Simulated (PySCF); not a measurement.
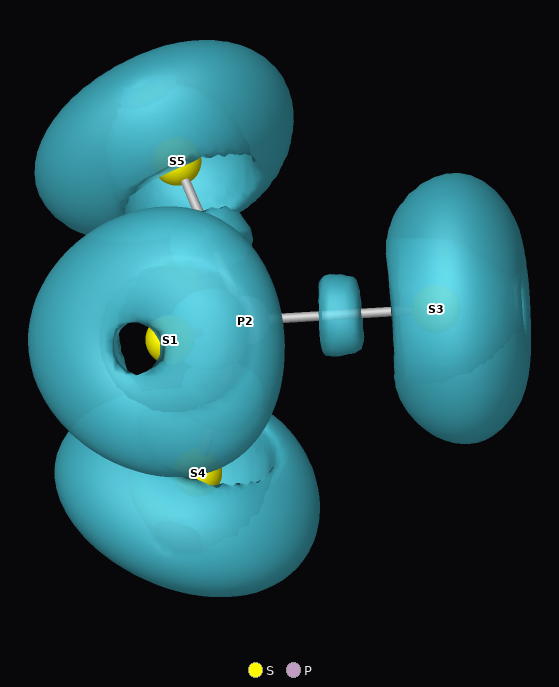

*PS4 (charge −3). Isosurface of the electron localisation function at 0.8 (cyan), seen from one side. Core shells and regions of very low density are left out.*

Geometry: GFN2-xTB.

Level of theory: CAM-B3LYP/def2-SVPD, SCF density, gas phase in PySCF 2.14.0.

The calculation's input:

```
{"job": {"kind": "uv", "xc": "CAM-B3LYP", "basis": "def2-SVPD", "nstates": 8, "ntriplets": 3}, "charge": -3, "multiplicity": 1}
S      0.059379    -0.315215     2.024936
P      0.001556     0.000995    -0.003381
S     -0.194818     2.010440    -0.378494
S      1.740060    -0.687629    -0.852869
S     -1.597555    -1.005739    -0.807378
```

Command:

```sh
OMP_NUM_THREADS=1 python probes_run.py task.json out
```

**Where are the electrons localised?**

At this value the surface marks out four regions between bonded P–S atoms (shared pairs) and four rings or bowls of non-bonding electrons around S.

Values along some short contacts:
P–S (2.05 Å): the ELF peaks at about 0.90 between the atoms: localised, covalent bonding.

The TDDFT CAM-B3LYP/def2-SVPD run behind this (5 atoms in its input) took 9.8 s of wall time on one thread (processor not recorded).
